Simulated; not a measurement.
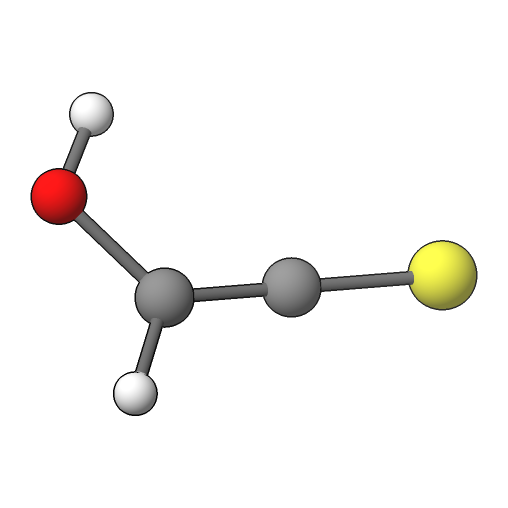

Every bond is drawn as one stick, whatever its order. Colours: carbon grey, sulfur yellow, oxygen red, hydrogen white.

Give the formula.

Answer. C₂H₂OS, 6 atoms: 2 carbon, 2 hydrogen, 1 oxygen and 1 sulfur.

How many bonds of each kind are drawn?

Answer. 1 C–C, 1 C–S, 1 C–H, 1 C–O, 1 O–H. Sticks follow a distance rule.

How many atoms are distinct by symmetry?

Answer. 6: 1 C, 1 C, 1 S, 1 O, 1 H, 1 H.

More results for the same structure follow; atom numbers are the same in all pictures, views and colours differ. Computed geometry: PBE0-D4/def2-TZVP optimisation. No frequency run is at hand to confirm it as a minimum.

## Geometry

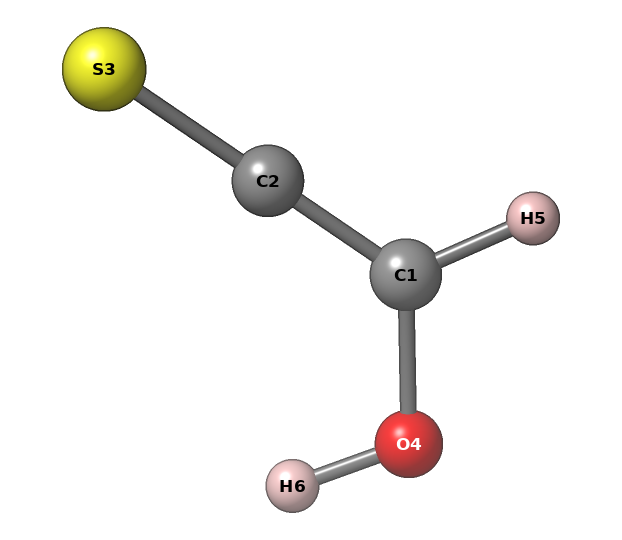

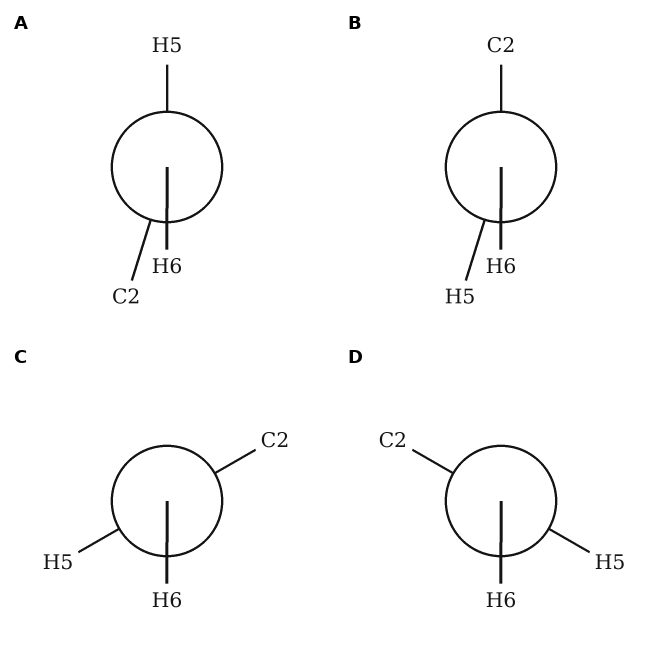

Atoms fade into the background with distance from the viewer. Bonds that would overlap in a projection are set slightly apart. No frequency run is at hand to confirm it as a minimum.

Which Newman projection shows the view along O4–C1, with O4 in front?

Answer. A. The torsion angle H6–O4–C1–C2 is 0°, synperiplanar (eclipsed).

## Charges

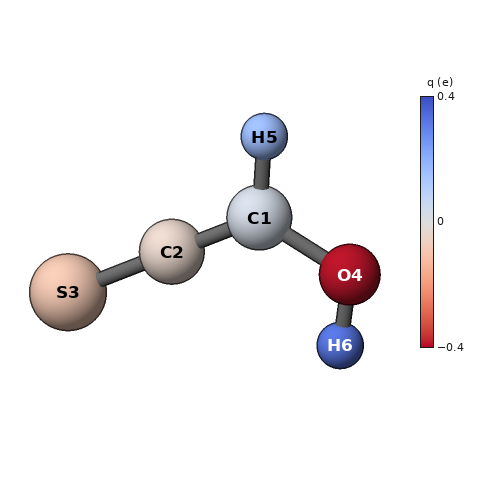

Atoms are coloured by their Mulliken charges. No frequency run is at hand to confirm it as a minimum. Properties computed with RKS PBE0-D4/def2-TZVP.

List the Mulliken charges.

| atom | value (e) |
| --- | --- |
| C1 | 0.03 |
| C2 | −0.03 |
| S3 | −0.09 |
| O4 | −0.38 |
| H5 | 0.16 |
| H6 | 0.32 |

## Dipole moment

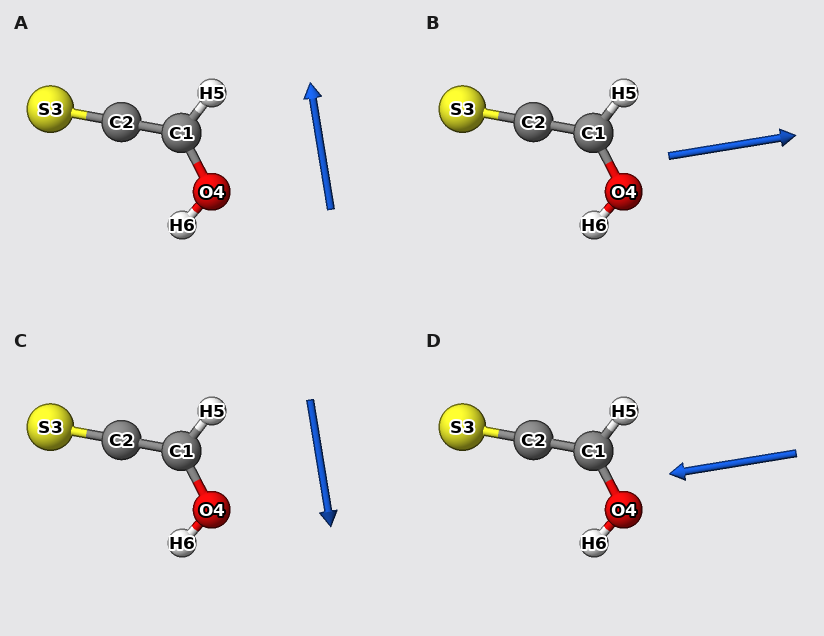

The same molecule four times, each with an arrow. No frequency run is at hand to confirm it as a minimum. Level of theory: RKS PBE0-D4/def2-TZVP.

Which arrow points along the dipole moment, from the negative to the positive end?

Answer. C. The dipole moment is 0.58 D; it points from the side of S3, H5 to the side of H6 (the outermost atoms at the two ends).

## Electronic properties

No frequency run is at hand to confirm it as a minimum. Level of theory: RKS PBE0-D4/def2-TZVPP.

Give the LUMO energy (Kohn–Sham orbital) at this level.

Answer. −2.62 eV.

What is the HOMO energy (Kohn–Sham orbital)?

Answer. −5.97 eV.

Mulliken values depend strongly on the basis set and can even reverse the polarity of a bond.

Wall times with 6 atoms in the input: PBE0-D4/def2-TZVPP, 2.5 s; PBE0-D4/def2-TZVP, 22 s. They ran on 2 threads of Arm Neoverse V1. Launch command: `dft run in.yaml --threads 2 --pin off --events-out ev --progress --plain --max-ram 4352MiB`. Each time covers all that its run computed. The hosts were shared with other jobs. The program was a development build.
